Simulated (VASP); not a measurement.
# Neighbours in CeO₂, shell by shell

CeO₂ (space group Fm3̄m, No. 225), with a = 5.447 Å. This is the relaxed structure, by TPSS in VASP.

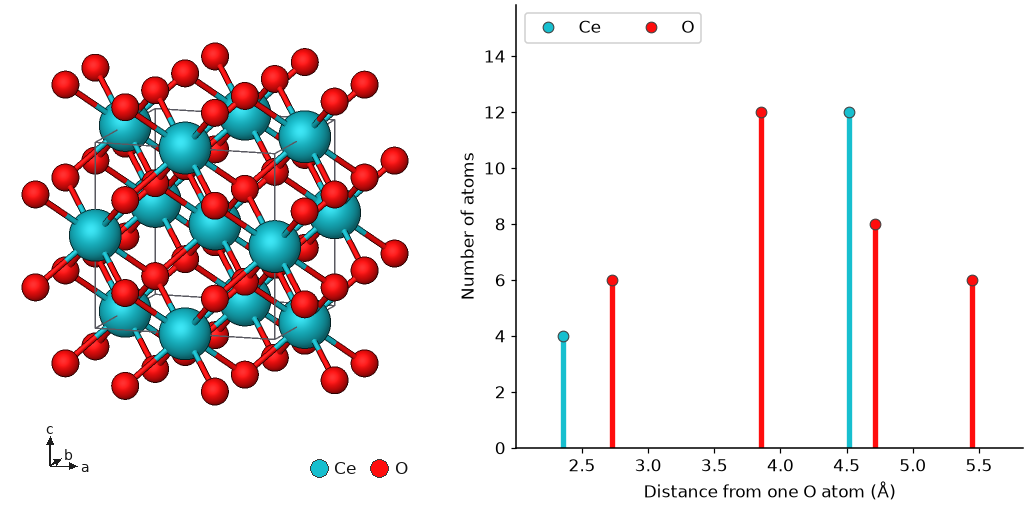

Counting outward from one O, the atoms come in shells: 4 Ce at 2.36 Å, 6 O at 2.72 Å, 12 O at 3.85 Å and 12 Ce at 4.52 Å. These are the distances at which a pair distribution function of the crystal peaks. The nearest other O atoms lie 2.72 Å away, 1.15 times as far as the first shell.

| distance (Å) | element | atoms |
| --- | --- | --- |
| 2.359 | Ce | 4 |
| 2.723 | O | 6 |
| 3.851 | O | 12 |
| 4.516 | Ce | 12 |
| 4.717 | O | 8 |
| 5.447 | O | 6 |

Run time: 19 min on 1 MPI rank of AMD EPYC 7R43 (Zen 3), shared host (VASP, cell relaxation, TPSS, spin-polarised, CeO2, 3 atoms, k-mesh 7×7×7, cutoff 520 eV).
